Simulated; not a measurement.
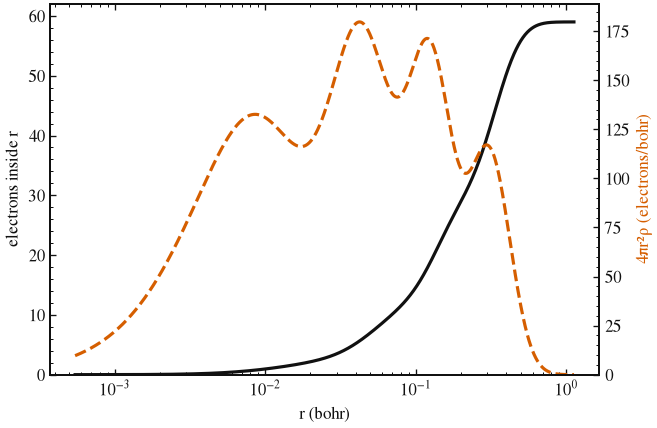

U³³⁺ (Z = 92, 59 electrons) in the configuration [Kr] 4d10 4f13 (high spin). All numbers are computed, not measured: scalar-relativistic Kohn-Sham, LDA (Slater exchange, VWN5 correlation), spin-polarised, spherical densities, finite nucleus (the in-house radial solver).

The plot shows the number of electrons inside radius r (solid) and the radial density 4πr²ρ (dashed).

Q: What does the plot show?

Answer: The count levels off at 59 electrons. Half of them lie within 0.205 bohr, 90 % within 0.442 bohr and 99 % within 0.640 bohr. The radial density has minima at 0.0173, 0.0755 and 0.215 bohr, where the count stands at 1.8, 10.9 and 30.5; these part the shells that the density resolves.

Run time: the run behind this took 0.2 s on one thread (processor not recorded).
